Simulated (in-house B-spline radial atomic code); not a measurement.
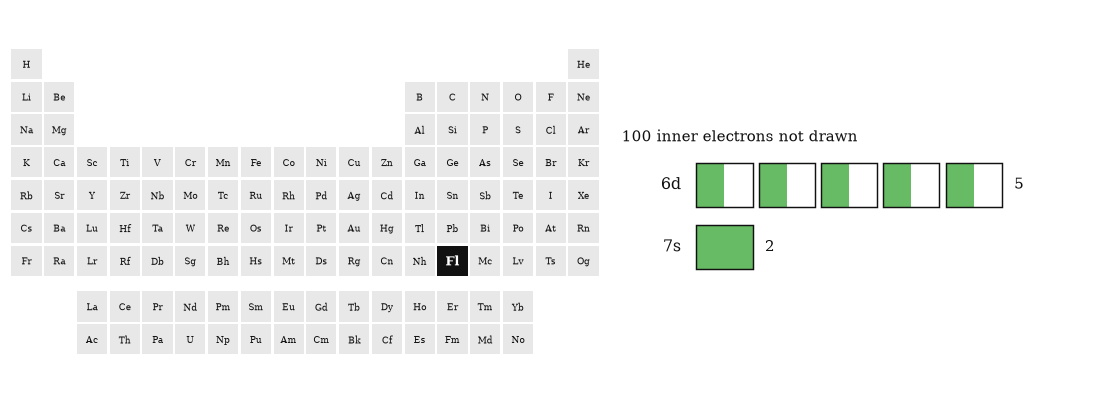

*Left, the place of flerovium in the periodic table; right, the outer shells as the input fills them: a box for each of the 2l + 1 orbitals, shaded by the share of the shell that is filled, with the electron count at the right.*

# RPA and GW calculation for Fl⁷⁺

- system: Fl⁷⁺, configuration [Rn] 5f14 6d5 7s2.
- method: RPA, second-order and SOSEX correlation energies and G0W0 (contour deformation) on a scalar-relativistic (spin-free one-electron X2C) mean field, all electrons, B-spline basis (in-house B-spline radial atomic code)

**Input file**
```
Z = 114
electrons = 107.0
configuration = [Rn] 5f14 6d5 7s2
hamiltonian = x2c
method = pbe,pbe
lmax = 9
frozen_shells = 13
rms_radius = 6.103572572549927
spin_polarised = True
box_radius = 8.41
intervals = 65
```

Launched within a batch (the task file carries these settings):
```bash
python <driver script> task.json out
```

The program writes its results to a structured record and prints no log; tables and figures of this report are taken from that record.

**Outcome**

- outcome: refused by the program
- hardware: 1 thread of Arm Neoverse V1, 24 GiB of memory available, shared host

**Diagnosis**

The program refused the input; the driver noted: an empty level lies below or at an occupied one.

The calculation behind this lasted 0.3 s of wall time on one thread of Arm Neoverse V1. The machine was shared, so the time is rough.
